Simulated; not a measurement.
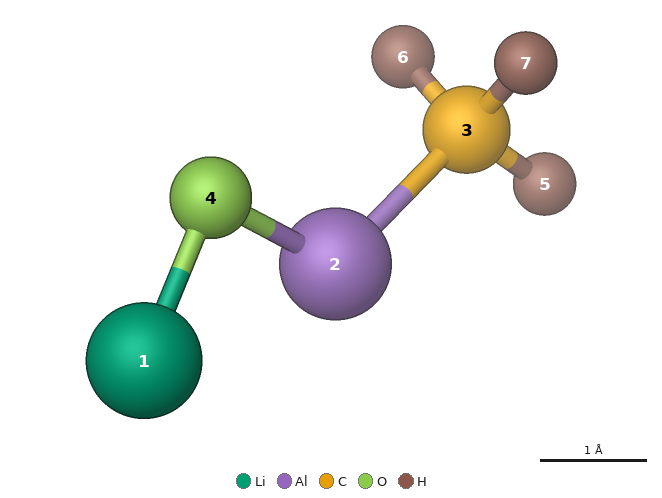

Orthographic view. Atoms fade into the background with distance from the viewer. State: charge −1, singlet. Computed geometry: PBE-D4/def2-SVPD optimisation. No frequency run is at hand to confirm it as a minimum.

Give the geometry as a Z-matrix, atoms in numerical order, with these reference atoms: 2 to 1; 3 to 2, 1; 4 to 1, 2, 3; 5 to 3, 2, 4; 6 to 3, 5, 2; 7 to 3, 5, 6.

```
Li 
Al   1   2.538
C    2   2.033   1   162.4
O    1   1.717   2    42.8   3    -0.3
H    3   1.110   2   113.7   4   178.0
H    3   1.114   5   108.0   2  -122.1
H    3   1.114   5   108.1   6  -115.7
```

Timing: the run behind this (7 atoms in its input) took 42 s on 2 threads of Intel Xeon 6975P-C. The host was shared, and the program was a development build.
